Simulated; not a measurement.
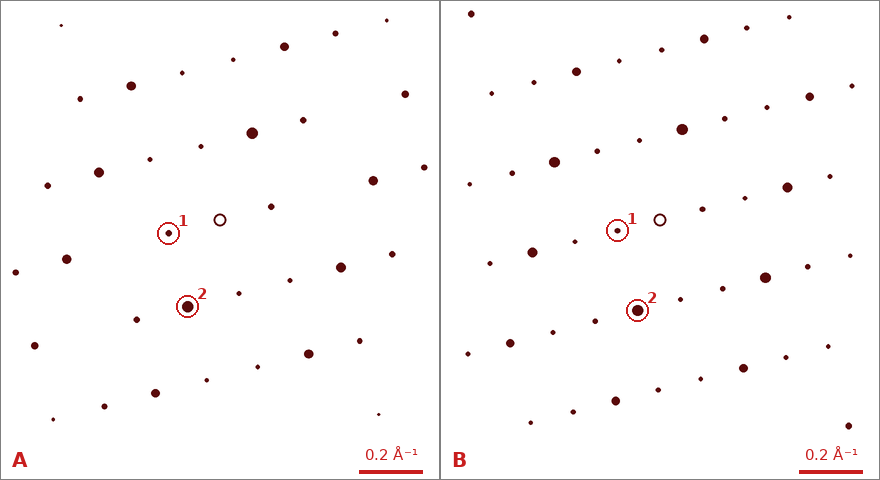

Kinematic electron diffraction patterns (300 kV, B = 0.5 Å², same scale) along [110] of the run's own cell, for the start and the end of one relaxation of CaTl2H2 with DFT PBE, scalar-relativistic, plane waves, PAW. k mesh 12×12×6. The start is a generated model structure, and the relaxation ends in the nearest stationary point of its symmetry, not necessarily the ground state. Spot 1 is 0 0 -1 and spot 2 is -1 1 -1 in both.

Start structure:

```
CELL_PARAMETERS angstrom
4.73824 0.00000 0.00000
-2.36912 4.10343 0.00000
0.00000 0.00000 5.91171
ATOMIC_POSITIONS crystal
Ca 0.00000 0.00000 0.00000
Tl 0.33333 0.66667 0.35190
Tl 0.66667 0.33333 0.64810
H 0.00000 0.00000 0.43271
H 0.00000 0.00000 0.56729
```

### Which pattern belongs to the start structure, and which to the relaxed one?

A is the start: its cell gives d(1) = 5.912 Å, d(2) = 3.371 Å and an angle of 55.2°. B is the relaxed structure, with d(1) = 7.101 Å (+20.1 %), d(2) = 3.346 Å (-0.7 %) and 61.9°.

### Name reflections whose intensity changes strongly on relaxation.

1 -1 3, 0 0 2 come into sight; 1 -1 2 goes from 8.1 to 3.3 % of the strongest spot; 1 -1 -3 goes from 8.7 to 3.9 % of the strongest spot; 0 0 1 goes from 9.4 to 4.5 % of the strongest spot.

### Summarise the relaxation behind the change.

The volume changed by +2.7 % to 23.60 Å³ an atom; with the mean shift removed, the atoms moved by up to 0.11 Å relative to the cell; the space group stayed P-3m1 (No. 164); the free energy fell by 25 meV an atom. Relaxed cell: a = 4.381 Å, b = 4.381 Å, c = 7.101 Å, α = 90.00°, β = 90.00°, γ = 120.00°.

The PBE cell relaxation behind this (5 atoms in its input) took 2.9 min of wall time on one thread of Arm Neoverse V2, with a peak memory of 0.53 GiB. Command: `dft run input.yaml --threads 1 --pin off --max-ram 2560MiB --backend cpu --events-out ev --progress --plain --runs-dir out`. The host was shared with other jobs. The program was a development build.
